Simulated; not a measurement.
# Tc of Al (Fm-3m) from its phonons

What Tc do the phonons of Al (Fm-3m) give, and how does it depend on μ*? The cell shown first is a relaxed one, from steps not shown here.

Program: an electronic-structure code. Level of theory: DFT PBE, scalar-relativistic, plane waves, PseudoDojo norm-conserving pseudopotentials, in the first sound run; inputs show where later runs differ. Results are calculated unless marked as measured.

## (1) The cell after earlier relaxation steps

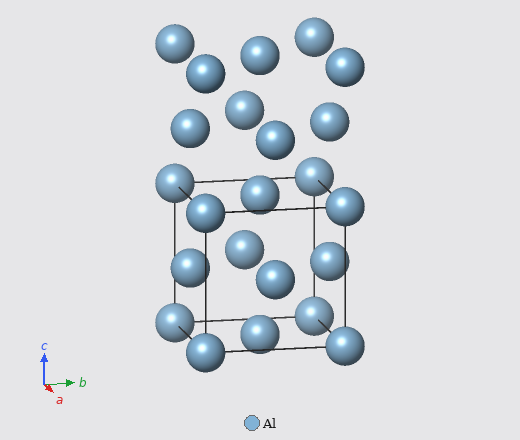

The cell as given, slightly off an axis (aluminium light blue). 1×1×2 cells are drawn. This picture shows the conventional cell, with its axes. Some periodic images of atoms are drawn too.

## (2) Resistivity: PseudoDojo files

The run that gives the couplings also evaluates McMillan's and Allen and Dynes's formulas and, where asked, the Eliashberg equations, over a range of μ*.

Contents of input.yaml:

```yaml
crystal:
  lattice:
    - [0.0, 2.0200826596, 2.0200826596]
    - [2.0200826596, 0.0, 2.0200826596]
    - [2.0200826596, 2.0200826596, 0.0]
  atoms:
    - { symbol: Al, position: [0.0, 0.0, 0.0] }
kpoints:
  mp_grid: { grid: [12, 12, 12] }
hamiltonian:
  xc: pbe
  pseudopotentials: { kind: nc, accuracy: standard }
scf:
  occupations: { method: methfessel_paxton, width: 0.2 }
output:
  eigenvalues: true
phonons:
  method: dfpt
  qmesh: [4, 4, 4]
  temperatures: { t_max: 1000, t_step: 50 }
  qpath:
    path:
      - [[0.0, 0.0, 0.0], [0.5, 0.0, 0.5], [0.625, 0.25, 0.625]]
      - [[0.375, 0.375, 0.75], [0.0, 0.0, 0.0], [0.5, 0.5, 0.5], [0.5, 0.25, 0.75], [0.5, 0.0, 0.5]]
    npoints: 6
  electrical_resistivity:
    mesh: [20, 20, 20]
    temperatures: [20.0, 50.0, 80.0, 100.0, 150.0, 200.0, 273.0, 300.0, 400.0, 500.0, 600.0, 800.0]
  superconductivity: { mesh: [20, 20, 20], eliashberg_equations: false }
```

Started as:

```
$ dft run input.yaml --threads 16 --pin off --max-ram 92160MiB --backend cuda --events-out ev --progress --plain --runs-dir out --max-vram 78GiB
```

Numbers of over 12 decimals in the logs are rounded to 6 here.

Output:

```text
Engine: dft, aarch64-unknown-linux-gnu
Pseudopotentials: kind: nc
Pseudopotential: Al, nc, valence charge 3, recommended cutoff 544.227725 eV (normal), Al.nc.paw (PseudoDojo's, or run here from an input of PseudoDojo's; its table is named by hamiltonian.pseudopotentials.accuracy)
Functional definition: PBE
  parameter kappa = 0.804
  parameter beta = 0.066725
  exchange = pbe_x(kappa = kappa, mu = beta*pi^2/3)
  correlation = pbe_c(beta = beta)
[...]
Crystal: 1 atoms, lattice volume = 16.487 Å³
Basis set: ecut = 544.227725 eV, 531 PW (Γ), exchange–correlation on 48×48×48 points (8 copies of the dense FFT grid, shifted against one another)
Bands: 6, of which v1, the nominal top of the filled ones, is band 2 counted from 1 (1 counted from 0)
Symmetry: 48 space group operations
k-points: 72 of 1728
Non-local potential: Al, projectors of the file, l = 0: 2, l = 1: 2, l = 2: 2
Initial density: superposition of atomic densities (chi_scale 0.1, normalization cell)
Initial wavefunctions: pseudopotential atomic-orbital guess
[...]
Functional: x = pbe(κ = 0.804, μ = 0.219515), c = pbe(β = 0.066725)
SCF iter   1: F=—  HF=-63.092999 eV  |F-HF|=—  |Δ(HF+E_count)|=         —  Δρ=2.18e-2  dr2=7.76e-2  ethr=3.10e-3  ⟨swp⟩=4.1  Hψ=3702  notcnv=0
preconditioner: auto → none  [insulator: Δε(μ)=0.172 eV  Ē_g=13.255 eV  σ=0.200 eV  W_gap=0.65  n_scr=0 (ndim 8)  ℏωp=15.8 eV  f_vac=0.000  D(μ)=0.45/eV (n_scr^D=0)  ε∞_Penn≈2.4]
SCF iter   2: F=—  HF=-63.076995 eV  |F-HF|=—  |Δ(HF+E_count)|=   1.60e-2  S|Δr|=    0.00e0  Δρ=1.04e-2  dr2=1.74e-2  ethr=2.59e-3  ⟨swp⟩=1.0  Hψ=1008  notcnv=0
[...]
SCF iter   6: F=-63.072342 eV  HF=-63.072342 eV  |F-HF|=4.56e-12  |Δ(HF+E_count)|=  3.79e-10  S|Δr|=    0.00e0  Δρ=2.42e-7  dr2=2.75e-12  ethr=1.00e-12  ⟨swp⟩=5.9  Hψ=3287  notcnv=0
SCF 1 converged in 6 iterations: F = -63.072342 eV  dr2 = 2.75e-12
[...]
NSCF: frozen V_eff on 72 k-points, pencils in batches of 32, up to order 24
[...]
NSCF: frozen V_eff on 72 k-points
[...]
DFPT response loops at q = (0, 0, 0) (fractional): preconditioner auto → Kerker (q_TF=auto, 2.054 Å⁻¹) (partly filled bands, converged f_vac=0.000); β = 1.00, the filter's whole step (`scf.mixing.beta` (0.50) is not read by the response loops under this deck's `scf.mixing.preconditioner`; to damp them name `kerker` or `kerker_dos`, under which they read `scf.mixing.beta`, and type it under 1.00, their step now; both keys bind the ground state too); Anderson in place of MSR1; while a model of the screening serves, it and β = 1 on shorter waves in the place of filter and β
[...]
NSCF: frozen V_eff on 72 k-points
[...]
DFPT response loops at q = (0, 0, 0.25) (fractional): mixed as the last ones told, above
[...]
DFPT response loops at q = (0, 0, -0.5) (fractional): mixed as the last ones told, above
[...]
DFPT response loops at q = (0, 0.25, 0.25) (fractional): mixed as the last ones told, above
[...]
DFPT response loops at q = (0, 0.25, -0.5) (fractional): mixed as the last ones told, above
[...]
DFPT response loops at q = (0, 0.25, -0.25) (fractional): mixed as the last ones told, above
[...]
DFPT response loops at q = (0, -0.5, -0.5) (fractional): mixed as the last ones told, above
[...]
DFPT response loops at q = (0.25, -0.5, -0.25) (fractional): mixed as the last ones told, above
[...]
SCF iter   1: F=—  HF=-63.092999 eV  |F-HF|=—  |Δ(HF+E_count)|=         —  Δρ=2.18e-2  dr2=7.76e-2  ethr=3.10e-3  ⟨swp⟩=4.1  Hψ=3702  notcnv=0
SCF iter   2: F=—  HF=-63.076995 eV  |F-HF|=—  |Δ(HF+E_count)|=   1.60e-2  S|Δr|=    0.00e0  Δρ=1.04e-2  dr2=1.74e-2  ethr=2.59e-3  ⟨swp⟩=1.0  Hψ=1008  notcnv=0
SCF iter   3: F=—  HF=-63.072321 eV  |F-HF|=—  |Δ(HF+E_count)|=   4.67e-3  S|Δr|=    0.00e0  Δρ=1.73e-4  dr2=4.80e-6  ethr=5.81e-4  ⟨swp⟩=1.0  Hψ=432  notcnv=0
SCF iter   4: F=—  HF=-63.072341 eV  |F-HF|=—  |Δ(HF+E_count)|=   2.05e-5  S|Δr|=    0.00e0  Δρ=2.24e-5  dr2=4.23e-8  ethr=1.60e-7  ⟨swp⟩=2.5  Hψ=587  notcnv=0
SCF iter   5: F=—  HF=-63.072342 eV  |F-HF|=—  |Δ(HF+E_count)|=   2.73e-7  S|Δr|=    0.00e0  Δρ=2.97e-6  dr2=8.27e-10  ethr=1.41e-9  ⟨swp⟩=2.0  Hψ=534  notcnv=0
[...]
SCF 2 converged in 6 iterations: F = -63.072342 eV  dr2 = 2.75e-12
[...]
SCF converged after 6 iterations
[...]
Hall coefficient in a weak field at 50 K (a third of the trace): -3.341e-11 m³/C (as a tensor it moves by 8.0 % between the two finest meshes); by each state's relaxation time: -4.082e-11 m³/C; by a constant relaxation time: -1.795e-11 m³/C
  mean free path at 80 K (of a tensor a third of its trace): 276 nm by what each carries, 221 by the Fermi surface alone
  Hall coefficient in a weak field at 80 K (a third of the trace): -2.801e-11 m³/C (as a tensor it moves by 5.7 % between the two finest meshes); by each state's relaxation time: -3.396e-11 m³/C; by a constant relaxation time: -1.802e-11 m³/C
  mean free path at 100 K (of a tensor a third of its trace): 144 nm by what each carries, 123 by the Fermi surface alone
  Hall coefficient in a weak field at 100 K (a third of the trace): -2.841e-11 m³/C (as a tensor it moves by 4.7 % between the two finest meshes); by each state's relaxation time: -3.468e-11 m³/C; by a constant relaxation time: -1.804e-11 m³/C
  mean free path at 150 K (of a tensor a third of its trace): 59.9 nm by what each carries, 54.9 by the Fermi surface alone
  Hall coefficient in a weak field at 150 K (a third of the trace): -2.991e-11 m³/C (as a tensor it moves by 4.3 % between the two finest meshes); by each state's relaxation time: -3.638e-11 m³/C; by a constant relaxation time: -1.800e-11 m³/C
  mean free path at 200 K (of a tensor a third of its trace): 37.7 nm by what each carries, 35.3 by the Fermi surface alone
  Hall coefficient in a weak field at 200 K (a third of the trace): -3.063e-11 m³/C (as a tensor it moves by 4.1 % between the two finest meshes); by each state's relaxation time: -3.695e-11 m³/C; by a constant relaxation time: -1.790e-11 m³/C
  mean free path at 273 K (of a tensor a third of its trace): 24.8 nm by what each carries, 23.5 by the Fermi surface alone
  Hall coefficient in a weak field at 273 K (a third of the trace): -3.101e-11 m³/C (as a tensor it moves by 3.8 % between the two finest meshes); by each state's relaxation time: -3.715e-11 m³/C; by a constant relaxation time: -1.773e-11 m³/C
  mean free path at 300 K (of a tensor a third of its trace): 22.1 nm by what each carries, 21.0 by the Fermi surface alone
  Hall coefficient in a weak field at 300 K (a third of the trace): -3.105e-11 m³/C (as a tensor it moves by 3.7 % between the two finest meshes); by each state's relaxation time: -3.716e-11 m³/C; by a constant relaxation time: -1.768e-11 m³/C
  mean free path at 400 K (of a tensor a third of its trace): 15.8 nm by what each carries, 15.1 by the Fermi surface alone
  Hall coefficient in a weak field at 400 K (a third of the trace): -3.101e-11 m³/C (as a tensor it moves by 3.5 % between the two finest meshes); by each state's relaxation time: -3.705e-11 m³/C; by a constant relaxation time: -1.745e-11 m³/C
  mean free path at 500 K (of a tensor a third of its trace): 12.4 nm by what each carries, 11.9 by the Fermi surface alone
  Hall coefficient in a weak field at 500 K (a third of the trace): -3.083e-11 m³/C (as a tensor it moves by 3.3 % between the two finest meshes); by each state's relaxation time: -3.682e-11 m³/C; by a constant relaxation time: -1.723e-11 m³/C
  mean free path at 600 K (of a tensor a third of its trace): 10.2 nm by what each carries, 9.77 by the Fermi surface alone
  Hall coefficient in a weak field at 600 K (a third of the trace): -3.058e-11 m³/C (as a tensor it moves by 3.2 % between the two finest meshes); by each state's relaxation time: -3.653e-11 m³/C; by a constant relaxation time: -1.700e-11 m³/C
  mean free path at 800 K (of a tensor a third of its trace): 7.56 nm by what each carries, 7.25 by the Fermi surface alone
  Hall coefficient in a weak field at 800 K (a third of the trace): -3.000e-11 m³/C (as a tensor it moves by 3.2 % between the two finest meshes); by each state's relaxation time: -3.586e-11 m³/C; by a constant relaxation time: -1.656e-11 m³/C
  the resistivity times a path that all electrons share, by the Fermi surface of the deck's mesh alone (a third of the trace): 5.094e-16 Ω·m²
  not converged in the mesh (λ; λ_tr; the resistivity at 20 K by 18.59 %; the resistivity at 50 K by 3.78 %; the resistivity at 80 K by 6.43 %; the resistivity at 100 K by 7.61 %; the resistivity at 150 K by 9.23 %; the resistivity at 200 K by 9.90 %; the resistivity at 273 K by 10.28 %; the resistivity at 300 K by 10.34 %; the resistivity at 400 K by 10.41 %; the resistivity at 500 K by 10.35 %; the resistivity at 6 [...]
  vibrations of 64 cells: unjudged by the run; compare a larger repeat
  the changes of the potential over all sites missed a rigid shift's by 0.00 % (the site terms' by 0.00 %)
  at the force constants' own smearing the fine mesh and the k-points of their solves give squared frequencies that differ by 19.0 % of the larger at the most, at (0, 0, -0.5)
--- Superconductivity: potentials and phonons of a 4×4×4 supercell ---
  pairing by harmonic phonons, in the closed forms alone; spin fluctuations are left out, and so is spin–orbit coupling
           mesh         λ    ħω_log (meV)  μ* declared at (meV)
       20×20×20    0.4257          24.659               27.959
       10×10×10    0.4497          25.241               28.119
          5×5×5    0.4725          26.435               28.568
  λ by the species' shares of the modes' patterns: Al 0.4257
  transition temperature on the deck's mesh (K), isotropic and anisotropic, restricted to the Fermi surface (FSR) and over the full bandwidth (FBW), and the last with the density of states resolved in a narrower window:
        μ*   McMillan   Allen–Dynes      iso. FSR      iso. FBW    aniso. FSR    aniso. FBW  narrow window
      0.08      2.476         2.521             -             -             -             -              -
      0.10      1.683         1.711             -             -             -             -              -
      0.12      1.066         1.082             -             -             -             -              -
      0.13      0.821         0.833             -             -             -             -              -
      0.14      0.615         0.624             -             -             -             -              -
      0.16      0.313         0.318             -             -             -             -              -
      0.20      0.045         0.046             -             -             -             -              -
  not judged without the Eliashberg equations: between neighbouring meshes, the two finest first, λ moves by 5.63 % and 5.06 %
  vibrations of 64 cells: unjudged by the run; compare a larger repeat
  the changes of the potential over all sites missed a rigid shift's by 0.00 % (the site terms' by 0.00 %)
  at the force constants' own smearing the fine mesh and the k-points of their solves give squared frequencies that differ by 19.0 % of the larger at the most, at (0, 0, -0.5)
```

It took 17 s on 1 × NVIDIA GB200 with 16 threads of Arm Neoverse V2, shared host; peak memory 2.3 GiB.

This step gave:

```yaml
volume_per_atom: 16.49 Å³/atom
metallic_on_mesh: yes
gap_on_the_k_mesh: 0 eV
zero_point_energy: 0.03863 eV/cell
share_of_imaginary_modes_in_the_plain_interpolation_between_solved_wavevectors: 0
highest_frequency_solved_or_plainly_interpolated: 343.4 cm⁻¹
debye_temperature_second_moment: 403 K
resistivity_at_300_k: 2.429 μΩ cm
coupling_constant_lambda: 0.4257
density_of_states_at_the_fermi_level: 0.197 states/eV a spin and cell
log_mean_phonon_energy_omega_log: 24.66 meV
transport_coupling_constant_lambda_tr: 0.346, 0.346, 0.346 (xx, yy, zz)
drude_plasma_energy: 12.48, 12.48, 12.48 eV (xx, yy, zz)
resistivity_times_mean_free_path: 5.094, 5.094, 5.094 × 10⁻¹⁶ Ω m² (xx, yy, zz)
second_moment_phonon_energy_omega: 27.96 meV
coupling_lambda_by_branch: 0.0942, 0.123, 0.208 (branches by rank of frequency)
```

Transition temperatures:

```tsv
μ*	McMillan Tc (K)	Allen–Dynes Tc (K)
0.08	2.48	2.52
0.1	1.68	1.71
0.12	1.07	1.08
0.13	0.821	0.833
0.14	0.615	0.624
0.16	0.313	0.318
0.2	0.0451	0.0456
```

## (3) Resistivity: finite displacements

Finite displacements in a supercell are the other road to force constants and couplings; here with the base functional.

This step: DFT PBE, scalar-relativistic, plane waves, PAW; PAW set soft_1.

input.yaml: that of step 2 with these lines changed.

```diff
@@ -2,5 +2,5 @@
   lattice:
-    - [0.0, 2.0200826596, 2.0200826596]
-    - [2.0200826596, 0.0, 2.0200826596]
-    - [2.0200826596, 2.0200826596, 0.0]
+    - [0.0, 2.0218963039, 2.0218963039]
+    - [2.0218963039, 0.0, 2.0218963039]
+    - [2.0218963039, 2.0218963039, 0.0]
   atoms:
@@ -11,3 +11,3 @@
   xc: pbe
-  pseudopotentials: { kind: nc, accuracy: standard }
+  pseudopotentials: { kind: paw, paw: { folder: soft_1 } }
 scf:
@@ -17,4 +17,4 @@
 phonons:
-  method: dfpt
-  qmesh: [4, 4, 4]
+  method: fd
+  supercell: [4, 4, 4]
   temperatures: { t_max: 1000, t_step: 50 }
```

Output:

```text
[...]
Crystal: 64 atoms, lattice volume = 1058.002 Å³
Basis set: ecut = 420 eV, 20539 PW (Γ), exchange–correlation on 160×160×160 points (8 copies of the dense FFT grid, shifted against one another)
Bands: 384, of which v1, the nominal top of the filled ones, is band 96 counted from 1 (95 counted from 0)
Symmetry: 3072 space group operations
k-points: 4 of 27
[...]
SCF iter   1: F=—  HF=-34400.673998 eV  |F-HF|=—  |Δ(HF+E_count)|=         —  Δρ=7.07e-8  dr2=2.13e-11  ethr=1.00e-12  ⟨swp⟩=3.0  Hψ=3008  notcnv=0  defer=1
[...]
SCF iter   2: F=-34400.673998 eV  HF=-34400.673998 eV  |F-HF|=1.46e-11  |Δ(HF+E_count)|=  2.18e-11  S|Δr|=    0.00e0  Δρ=3.98e-8  dr2=7.08e-12  ethr=1.00e-12  ⟨swp⟩=6.8  Hψ=3488  notcnv=0
SCF 1 converged in 2 iterations: F = -34400.673998 eV  dr2 = 7.08e-12
[...]
Symmetry: 8 space group operations
k-points: 6 of 27 (time reversal used)
[...]
iter 1 solved again at ethr=7.45e-9 eV; its pass at ethr=3.10e-3 eV (dr2=1.43e-5 eV) is discarded
[...]
SCF iter   2: F=—  HF=-34400.673984 eV  |F-HF|=—  |Δ(HF+E_count)|=   6.20e-4  S|Δr|=    0.00e0  Δρ=6.95e-6  dr2=9.32e-7  ethr=7.45e-9  ⟨swp⟩=2.0  Hψ=1062  notcnv=0  defer=6
[...]
SCF iter   7: F=-34400.673984 eV  HF=-34400.673984 eV  |F-HF|=0.00e0  |Δ(HF+E_count)|=  1.46e-11  S|Δr|=    0.00e0  Δρ=1.17e-8  dr2=1.80e-12  ethr=1.00e-12  ⟨swp⟩=3.0  Hψ=4197  notcnv=0
SCF 2 converged in 7 iterations: F = -34400.673984 eV  dr2 = 1.80e-12
[...]
Crystal: 1 atoms, lattice volume = 16.531 Å³
Basis set: ecut = 420 eV, 331 PW (Γ), exchange–correlation on 40×40×40 points (8 copies of the dense FFT grid, shifted against one another)
Bands: 6, of which v1, the nominal top of the filled ones, is band 2 counted from 1 (1 counted from 0)
[...]
SCF iter   1: F=—  HF=-537.543513 eV  |F-HF|=—  |Δ(HF+E_count)|=         —  Δρ=2.25e-2  dr2=8.84e-2  ethr=3.10e-3  ⟨swp⟩=3.8  Hψ=3593  notcnv=0
[...]
SCF iter   2: F=—  HF=-537.521482 eV  |F-HF|=—  |Δ(HF+E_count)|=   2.20e-2  S|Δr|=    0.00e0  Δρ=1.09e-2  dr2=2.07e-2  ethr=2.95e-3  ⟨swp⟩=1.2  Hψ=1027  notcnv=0
[...]
SCF iter   5: F=—  HF=-537.510531 eV  |F-HF|=—  |Δ(HF+E_count)|=   4.21e-6  S|Δr|=    0.00e0  Δρ=1.53e-6  dr2=1.86e-10  ethr=2.00e-9  ⟨swp⟩=1.1  Hψ=437  notcnv=0
[...]
SCF 3 converged in 6 iterations: F = -537.510531 eV  dr2 = 4.81e-13
[...]
SCF converged after 2 iterations
[...]
vibrations of 64 cells: unjudged by the run; compare a larger repeat
[...]
--- Superconductivity: potentials and phonons of a 4×4×4 supercell ---
[...]
mesh         λ    ħω_log (meV)  μ* declared at (meV)
       20×20×20    0.4337          24.515               27.774
       10×10×10    0.4574          25.092               27.934
          5×5×5    0.4824          26.266               28.374
  λ by the species' shares of the modes' patterns: Al 0.4337
[...]
0.08      2.663         2.714             -             -             -             -              -
      0.10      1.837         1.869             -             -             -             -              -
      0.12      1.185         1.204             -             -             -             -              -
      0.13      0.923         0.937             -             -             -             -              -
      0.14      0.701         0.711             -             -             -             -              -
      0.16      0.369         0.374             -             -             -             -              -
      0.20      0.060         0.060             -             -             -             -              -
[...]
vibrations of 64 cells: unjudged by the run; compare a larger repeat
[...]
```

Elapsed: 18 s, on 1 × NVIDIA GB200 with 16 threads; peak memory 2.3 GiB.

Numbers from this step:

- volume per atom: 16.53 Å³/atom
- zero-point energy: 0.03831 eV/cell
- highest frequency, solved or plainly interpolated: 341.7 cm⁻¹
- Debye temperature (second moment): 399 K
- resistivity at 300 K: 2.468 μΩ cm
- coupling constant λ: 0.4337
- density of states at the Fermi level: 0.1979 states/eV a spin and cell
- log mean phonon energy ħω_log: 24.52 meV
- transport coupling constant λ_tr: 0.3509, 0.3509, 0.3509 (xx, yy, zz)
- resistivity times mean free path: 5.089, 5.089, 5.089 × 10⁻¹⁶ Ω m² (xx, yy, zz)
- second-moment phonon energy ħω₂: 27.77 meV
- coupling λ by branch: 0.0955, 0.125, 0.213 (branches by rank of frequency)

Transition temperatures:

```tsv
μ*	McMillan Tc (K)	Allen–Dynes Tc (K)
0.08	2.66	2.71
0.1	1.84	1.87
0.12	1.19	1.2
0.13	0.923	0.937
0.14	0.701	0.711
0.16	0.369	0.374
0.2	0.0596	0.0603
```

(Continued in part 2 of 2.)

[Logs are printed without paths, hosts, clocks, repeated set-up lines and the standing remarks that a program may print on its own settings, such as how far it seeks lower states.]

[Hosts, paths, dates, database ids (printed as entryN), source tags and the programs' standing remarks are cut or masked in the printed files.]
